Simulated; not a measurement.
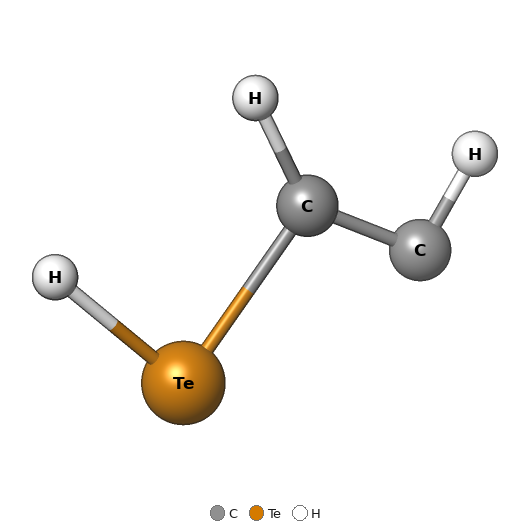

Starting geometry of the run.

The calculation was set up as follows.

```yaml
crystal:
  periodic: [false, false, false]
  atoms:
    - {symbol: C, position_ang: [-0.745915, -0.981277, -0.525268]}
    - {symbol: C, position_ang: [-0.123264, -0.005618, -0.272699]}
    - {symbol: Te, position_ang: [0.466493, -0.404653, 1.544806]}
    - {symbol: H, position_ang: [-0.999027, -0.687953, -1.450242]}
    - {symbol: H, position_ang: [0.200594, 1.013307, -0.750711]}
    - {symbol: H, position_ang: [1.201119, 1.066194, 1.454114]}
basis:
  gaussian: {orbitals: def2-SVPD}
total_charge: -1
hamiltonian: {xc: pbe, dispersion: d4}
relax: {f_tol: 0.03, max_steps: 250}
```

It was started with:

```sh
dft run in.yaml --threads 2 --pin off --events-out ev --progress --plain --max-ram 4352MiB
```

Output (its end):

```
mean field -9410.62821264 eV, -345.8342080618 hartree, gradient 1.8e-5 eV, S^2 0.000000; 1 other end points of the search recorded, 0 dependent functions left out
the calculation of the forces begins
reference -9410.62826387 eV, -345.8342099442 hartree; 20, 20 occupied and 79, 79 virtual orbitals, 910 factors
Total energy: -9410.71762099 eV, -345.8374937579 hartree
Atom 0 at    -1.097435    -0.650102    -1.724668 Å, force    -0.005980    -0.004434    -0.007135 eV/Å
Atom 1 at    -0.513991    -0.417533    -0.674538 Å, force     0.011331     0.012930     0.008829 eV/Å
Atom 2 at     1.337499     0.310219     2.666430 Å, force     0.004317     0.012804    -0.005210 eV/Å
Atom 3 at    -1.612093    -0.855347    -2.650328 Å, force    -0.001841    -0.001945    -0.002164 eV/Å
Atom 4 at     0.015683    -0.201840     0.272665 Å, force    -0.002726    -0.005975     0.001556 eV/Å
Atom 5 at     1.870337     1.814603     2.110439 Å, force    -0.005101    -0.013380     0.004124 eV/Å
Dipole moment:    -0.271540    -0.158218    -0.429736 e Å
```

Timing: the calculation behind this (6 atoms in its input) took 39 s of wall time on 2 threads of Arm Neoverse V2. The host was shared, so the time is rough. The program was a development build.
